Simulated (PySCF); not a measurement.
# VCl₄−: ligand-field states

What do calculations give for the ligand-field states of VCl₄−?

Programs: PySCF 2.14.0, with routines of our own; each step states its level. All values are computed. Atoms count from 0.

## 1. The starting structure

5 atoms, charge -1, states of the metal's open shell are computed; geometry from: model geometry, bond lengths from ionic radii.

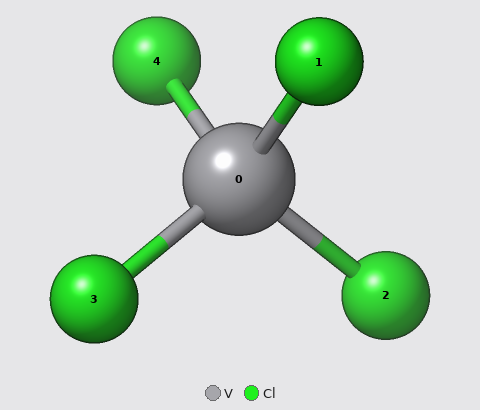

The starting geometry (vanadium grey, chlorine green); sticks join atoms by distance alone.

## 2. Ligand-field states: state-averaged CASSCF

Job settings and geometry (Å):

```
{"job": {"kind": "lf", "basis": {"metal": "x2c-TZVPall", "ligand": "x2c-SVPall"}, "nevpt": true}, "charge": -1, "metal": "V", "open_shell": "d2"}
V      0.000000     0.000000     0.000000
Cl     1.287491     1.287491     1.287491
Cl    -1.287491    -1.287491     1.287491
Cl    -1.287491     1.287491    -1.287491
Cl     1.287491    -1.287491    -1.287491
```

Method: state-averaged CASSCF of the metal d shell, SC-NEVPT2 on the averaged canonical orbitals, state-interaction spin-orbit coupling.

Launch:

```sh
$ OMP_NUM_THREADS=1 python lf_run.py task.json out
```

The driver reads the jobs from task.json and runs them one after another.

Log:

```text
basis functions 120, electrons 92, active (2e, 5o)
stage 1: DIIS on the effective Fock matrix, level shift 0.30
cycle   1  E = -2790.9018753228  dE = -2.791e+03  max|g| = 7.217e-01
cycle   2  E = -2787.8409945454  dE =  3.061e+00  max|g| = 2.071e+00
cycle   3  E = -2788.8253649566  dE = -9.844e-01  max|g| = 2.055e+00
cycle   4  E = -2791.1188046332  dE = -2.293e+00  max|g| = 3.068e-01
cycle   5  E = -2789.0702591125  dE =  2.049e+00  max|g| = 1.853e+00
cycle   6  E = -2788.7252104940  dE =  3.450e-01  max|g| = 2.161e+00
cycle   7  E = -2788.2658499776  dE =  4.594e-01  max|g| = 2.444e+00
cycle   8  E = -2788.7224482032  dE = -4.566e-01  max|g| = 2.076e+00
cycle   9  E = -2789.4009446398  dE = -6.785e-01  max|g| = 1.717e+00
cycle  10  E = -2790.7236763601  dE = -1.323e+00  max|g| = 9.908e-01
cycle  11  E = -2791.3658517862  dE = -6.422e-01  max|g| = 2.706e-01
cycle  12  E = -2791.4322797495  dE = -6.643e-02  max|g| = 6.491e-02
cycle  13  E = -2791.4392344447  dE = -6.955e-03  max|g| = 4.225e-02
cycle  14  E = -2791.4365343275  dE =  2.700e-03  max|g| = 8.668e-02
cycle  15  E = -2791.4419552294  dE = -5.421e-03  max|g| = 9.851e-03
cycle  16  E = -2791.4417757821  dE =  1.794e-04  max|g| = 1.863e-02
stage 2: quasi-Newton rotations from the point of smallest gradient
cycle  18  E = -2791.4420806671  dE = -1.254e-04  max|g| = 5.080e-03
cycle  19  E = -2791.4421089288  dE = -2.826e-05  max|g| = 2.883e-03
cycle  20  E = -2791.4421133734  dE = -4.445e-06  max|g| = 2.096e-04
cycle  21  E = -2791.4421135271  dE = -1.537e-07  max|g| = 7.134e-05
cycle  22  E = -2791.4421135561  dE = -2.899e-08  max|g| = 2.812e-05
cycle  23  E = -2791.4421135568  dE = -7.308e-10  max|g| = 3.901e-06
converged average energy = -2791.4421135568

 mult deg   label        CASSCF/cm-1   NEVPT2/cm-1
   3   1   3A2                 0.0           0.0
   3   3   3T2              6049.0        6786.4
   3   3   3T1             10268.0       11300.3
   1   2   1E              13611.1       11591.0
   1   3   1T2             18904.6       17768.9
   3   3   3T1             21049.3       19069.8
   1   1   1A1             21739.8       19391.8
   1   3   1T1             23389.4       21786.8
   1   2   1E              26682.2       25853.8
   1   3   1T2             28050.6       27059.4
   1   1   1A1             51403.5       44088.8

spin-orbit levels / cm-1
      0.00  x3  3A2 1.00
   6739.46  x1  3T2 1.00
   6769.18  x3  3T2 1.00
   6800.12  x2  3T2 0.99
   6820.53  x3  3T2 1.00
  11149.37  x2  3T1 0.87 1E 0.13
  11205.51  x3  3T1 1.00
  11422.88  x3  3T1 1.00
  11524.43  x1  3T1 1.00
  11672.25  x2  1E 0.87 3T1 0.13
  17746.77  x3  1T2 0.97
  18909.01  x1  3T1 0.99
  19000.30  x3  3T1 1.00
  19164.98  x2  3T1 1.00
  19197.28  x3  3T1 0.97
  19412.33  x1  1A1 0.99
  21800.06  x3  1T1 1.00
  25868.20  x2  1E 1.00
  27072.77  x3  1T2 1.00
  44105.47  x1  1A1 1.00
```

It took 7.2 s on 1 thread of Arm Neoverse V1, shared host; peak memory 0.31 GiB.

From this job:

```
             quantity     value
spin-orbit constant ζ  163 cm⁻¹
```

Powder susceptibility:

```
T (K)  χT (cm³ K/mol)  μ(eff)
    2           0.914    2.70
    5           0.915    2.71
   10           0.916    2.71
   20           0.918    2.71
   30           0.920    2.71
   50           0.925    2.72
   75           0.931    2.73
  100           0.937    2.74
  150           0.948    2.75
  200           0.960    2.77
  250           0.971    2.79
  300           0.983    2.80
```

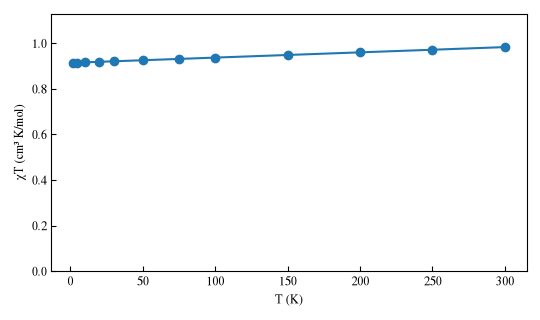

χT against temperature.

The fields below are evaluated on a grid from the run's orbitals.

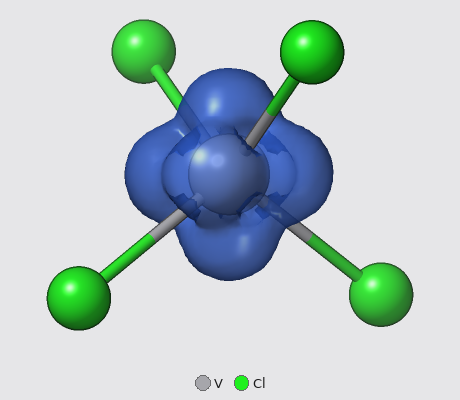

Spin density at ±0.1 e/Å³ (alpha excess blue, beta excess red).

In these pictures sticks join atoms by distance alone, so bonds to metals can be missing or extra.

## 3. Ligand-field states: state-averaged CASSCF (bond length × 0.92)

Job settings and geometry (Å):

```
{"job": {"kind": "lf", "basis": {"metal": "x2c-TZVPall", "ligand": "x2c-SVPall"}, "nevpt": true, "reuse": true}, "charge": -1, "metal": "V", "open_shell": "d2"}
V      0.000000     0.000000     0.000000
Cl     1.184492     1.184492     1.184492
Cl    -1.184492    -1.184492     1.184492
Cl    -1.184492     1.184492    -1.184492
Cl     1.184492    -1.184492    -1.184492
```

Level: state-averaged CASSCF of the metal d shell, SC-NEVPT2 on the averaged canonical orbitals, state-interaction spin-orbit coupling.

Log:

```text
basis functions 120, electrons 92, active (2e, 5o)
start from the orbitals of the previous structure
stage 1: DIIS on the effective Fock matrix, level shift 0.30
cycle   1  E = -2788.3540316931  dE = -2.788e+03  max|g| = 4.529e+00
cycle   2  E = -2790.9645535143  dE = -2.611e+00  max|g| = 6.402e-01
cycle   3  E = -2791.0917596078  dE = -1.272e-01  max|g| = 5.971e-01
cycle   4  E = -2791.3058837381  dE = -2.141e-01  max|g| = 1.651e-01
cycle   5  E = -2791.3501734529  dE = -4.429e-02  max|g| = 2.168e-02
cycle   6  E = -2791.3510156367  dE = -8.422e-04  max|g| = 1.422e-02
cycle   7  E = -2791.3512828493  dE = -2.672e-04  max|g| = 9.213e-03
cycle   8  E = -2791.3513829912  dE = -1.001e-04  max|g| = 5.499e-03
cycle   9  E = -2791.3514088698  dE = -2.588e-05  max|g| = 3.105e-03
cycle  10  E = -2791.3514149635  dE = -6.094e-06  max|g| = 1.728e-03
cycle  11  E = -2791.3514170800  dE = -2.117e-06  max|g| = 1.213e-03
cycle  12  E = -2791.3514180861  dE = -1.006e-06  max|g| = 7.930e-04
cycle  13  E = -2791.3514184198  dE = -3.337e-07  max|g| = 4.932e-04
cycle  14  E = -2791.3514185325  dE = -1.127e-07  max|g| = 3.710e-04
cycle  15  E = -2791.3514185996  dE = -6.705e-08  max|g| = 2.728e-04
cycle  16  E = -2791.3514186322  dE = -3.259e-08  max|g| = 1.789e-04
cycle  17  E = -2791.3514186455  dE = -1.327e-08  max|g| = 1.901e-04
cycle  18  E = -2791.3514186547  dE = -9.255e-09  max|g| = 1.332e-04
cycle  19  E = -2791.3514186602  dE = -5.462e-09  max|g| = 1.149e-04
cycle  20  E = -2791.3514186623  dE = -2.164e-09  max|g| = 8.365e-05
cycle  21  E = -2791.3514186647  dE = -2.354e-09  max|g| = 7.161e-05
cycle  22  E = -2791.3514186662  dE = -1.514e-09  max|g| = 6.636e-05
cycle  23  E = -2791.3514186671  dE = -8.799e-10  max|g| = 6.095e-05
cycle  24  E = -2791.3514186677  dE = -5.730e-10  max|g| = 5.656e-05
cycle  25  E = -2791.3514186682  dE = -5.693e-10  max|g| = 5.049e-05
cycle  26  E = -2791.3514186687  dE = -4.607e-10  max|g| = 3.971e-05
cycle  27  E = -2791.3514186691  dE = -4.461e-10  max|g| = 3.767e-05
cycle  28  E = -2791.3514186694  dE = -2.556e-10  max|g| = 3.391e-05
cycle  29  E = -2791.3514186695  dE = -1.623e-10  max|g| = 3.128e-05
cycle  30  E = -2791.3514186697  dE = -1.664e-10  max|g| = 2.634e-05
cycle  31  E = -2791.3514186698  dE = -1.305e-10  max|g| = 1.793e-05
cycle  32  E = -2791.3514186700  dE = -1.146e-10  max|g| = 1.783e-05
cycle  33  E = -2791.3514186700  dE = -7.640e-11  max|g| = 1.367e-05
cycle  34  E = -2791.3514186701  dE = -5.230e-11  max|g| = 1.232e-05
cycle  35  E = -2791.3514186701  dE = -3.183e-11  max|g| = 1.013e-05
cycle  36  E = -2791.3514186701  dE = -2.137e-11  max|g| = 8.507e-06
converged average energy = -2791.3514186701

 mult deg   label        CASSCF/cm-1   NEVPT2/cm-1
   3   1   3A2                 0.0           0.0
   3   3   3T2              8365.7        9093.2
   1   2   1E              12929.3       10838.7
   3   3   3T1             13737.1       14372.1
   1   1   1A1             21414.6       18638.6
   1   3   1T2             20655.0       19477.6
   3   3   3T1             23389.9       21799.4
   1   3   1T1             24208.6       22561.1
   1   2   1E              29435.2       28678.3
   1   3   1T2             31318.1       30194.2
   1   1   1A1             51711.3       44488.9

spin-orbit levels / cm-1
      0.00  x3  3A2 1.00
   9065.78  x1  3T2 1.00
   9083.59  x3  3T2 1.00
   9084.64  x2  3T2 0.98
   9114.55  x3  3T2 1.00
  10858.19  x2  1E 0.98
  14292.39  x3  3T1 1.00
  14306.38  x2  3T1 1.00
  14468.36  x3  3T1 1.00
  14547.85  x1  3T1 1.00
  18649.24  x1  1A1 1.00
  19471.40  x3  1T2 0.99
  21664.77  x1  3T1 1.00
  21731.21  x3  3T1 0.99
  21879.90  x2  3T1 1.00
  21894.06  x3  3T1 0.99
  22575.50  x3  1T1 0.99
  28689.04  x2  1E 1.00
  30204.02  x3  1T2 1.00
  44500.97  x1  1A1 1.00
```

Run time: 7.2 s. Hardware: 1 thread of Arm Neoverse V1, shared host; peak memory 0.31 GiB.

Key values:

```
             quantity     value
spin-orbit constant ζ  145 cm⁻¹
```

Powder susceptibility:

```
T (K)  χT (cm³ K/mol)  μ(eff)
    2           0.945    2.75
   20           0.948    2.75
  100           0.960    2.77
  300           0.989    2.81
```

## 4. Ligand-field states: state-averaged CASSCF (bond length × 0.96)

Job settings and geometry (Å):

```
{"job": {"kind": "lf", "basis": {"metal": "x2c-TZVPall", "ligand": "x2c-SVPall"}, "nevpt": true, "reuse": true}, "charge": -1, "metal": "V", "open_shell": "d2"}
V      0.000000     0.000000     0.000000
Cl     1.235991     1.235991     1.235992
Cl    -1.235991    -1.235991     1.235992
Cl    -1.235991     1.235991    -1.235992
Cl     1.235991    -1.235991    -1.235992
```

Method: state-averaged CASSCF of the metal d shell, SC-NEVPT2 on the averaged canonical orbitals, state-interaction spin-orbit coupling.

Log:

```text
basis functions 120, electrons 92, active (2e, 5o)
start from the orbitals of the previous structure
stage 1: DIIS on the effective Fock matrix, level shift 0.30
cycle   1  E = -2790.4390967708  dE = -2.790e+03  max|g| = 3.087e+00
cycle   2  E = -2791.3697572175  dE = -9.307e-01  max|g| = 3.070e-01
cycle   3  E = -2791.3937390831  dE = -2.398e-02  max|g| = 1.127e-01
cycle   4  E = -2791.4023713622  dE = -8.632e-03  max|g| = 8.730e-02
cycle   5  E = -2791.4055936993  dE = -3.222e-03  max|g| = 6.530e-02
cycle   6  E = -2791.4099595506  dE = -4.366e-03  max|g| = 3.307e-02
cycle   7  E = -2791.4104199712  dE = -4.604e-04  max|g| = 3.003e-02
cycle   8  E = -2791.4107901100  dE = -3.701e-04  max|g| = 2.107e-02
cycle   9  E = -2791.4110883872  dE = -2.983e-04  max|g| = 1.454e-02
cycle  10  E = -2791.4111946508  dE = -1.063e-04  max|g| = 1.097e-02
cycle  11  E = -2791.4112209237  dE = -2.627e-05  max|g| = 1.087e-02
cycle  12  E = -2791.4112292076  dE = -8.284e-06  max|g| = 1.097e-02
cycle  13  E = -2791.4112294628  dE = -2.552e-07  max|g| = 1.139e-02
cycle  14  E = -2791.4112287069  dE =  7.558e-07  max|g| = 1.184e-02
cycle  15  E = -2791.4112365163  dE = -7.809e-06  max|g| = 1.167e-02
cycle  16  E = -2791.4112389632  dE = -2.447e-06  max|g| = 1.152e-02
cycle  17  E = -2791.4112438201  dE = -4.857e-06  max|g| = 1.150e-02
cycle  18  E = -2791.4112509615  dE = -7.141e-06  max|g| = 1.112e-02
cycle  19  E = -2791.4112589171  dE = -7.956e-06  max|g| = 1.063e-02
cycle  20  E = -2791.4112757073  dE = -1.679e-05  max|g| = 9.035e-03
cycle  21  E = -2791.4112961566  dE = -2.045e-05  max|g| = 7.219e-03
cycle  22  E = -2791.4113024061  dE = -6.249e-06  max|g| = 6.661e-03
cycle  23  E = -2791.4113058415  dE = -3.435e-06  max|g| = 6.241e-03
cycle  24  E = -2791.4113071895  dE = -1.348e-06  max|g| = 6.094e-03
cycle  25  E = -2791.4113106649  dE = -3.475e-06  max|g| = 5.513e-03
cycle  26  E = -2791.4113148938  dE = -4.229e-06  max|g| = 4.849e-03
stage 2: quasi-Newton rotations from the point of smallest gradient
cycle  28  E = -2791.4113221844  dE = -7.291e-06  max|g| = 4.050e-03
cycle  29  E = -2791.4113346336  dE = -1.245e-05  max|g| = 3.373e-04
cycle  30  E = -2791.4113348682  dE = -2.346e-07  max|g| = 1.382e-04
cycle  31  E = -2791.4113349016  dE = -3.342e-08  max|g| = 2.494e-05
cycle  32  E = -2791.4113349028  dE = -1.194e-09  max|g| = 8.269e-06
converged average energy = -2791.4113349028

 mult deg   label        CASSCF/cm-1   NEVPT2/cm-1
   3   1   3A2                 0.0           0.0
   3   3   3T2              7106.6        7836.7
   1   2   1E              13333.5       11273.5
   3   3   3T1             11898.7       12777.7
   1   3   1T2             19731.5       18573.8
   1   1   1A1             21652.5       19109.3
   3   3   3T1             22078.8       20242.8
   1   3   1T1             23792.0       22158.3
   1   2   1E              27943.6       27148.5
   1   3   1T2             29535.6       28491.8
   1   1   1A1             51567.0       44275.2

spin-orbit levels / cm-1
      0.00  x3  3A2 1.00
   7798.02  x1  3T2 1.00
   7822.48  x3  3T2 1.00
   7843.85  x2  3T2 0.99
   7865.21  x3  3T2 1.00
  11270.56  x2  1E 0.98
  12689.14  x3  3T1 1.00
  12717.68  x2  3T1 0.98
  12888.09  x3  3T1 1.00
  12980.38  x1  3T1 1.00
  18560.05  x3  1T2 0.98
  19117.35  x1  1A1 0.99
  20101.02  x1  3T1 1.00
  20175.06  x3  3T1 1.00
  20330.73  x2  3T1 1.00
  20353.60  x3  3T1 0.99
  22170.46  x3  1T1 1.00
  27161.01  x2  1E 1.00
  28503.35  x3  1T2 1.00
  44289.58  x1  1A1 1.00
```

Wall time 6.5 s (1 thread of Arm Neoverse V1, shared host); peak memory 0.31 GiB.

In short:

```
             quantity     value
spin-orbit constant ζ  155 cm⁻¹
```

Powder susceptibility:

```
T (K)  χT (cm³ K/mol)  μ(eff)
    2           0.930    2.73
   20           0.934    2.73
  100           0.949    2.75
  300           0.986    2.81
```

[end of part 1 of 2]
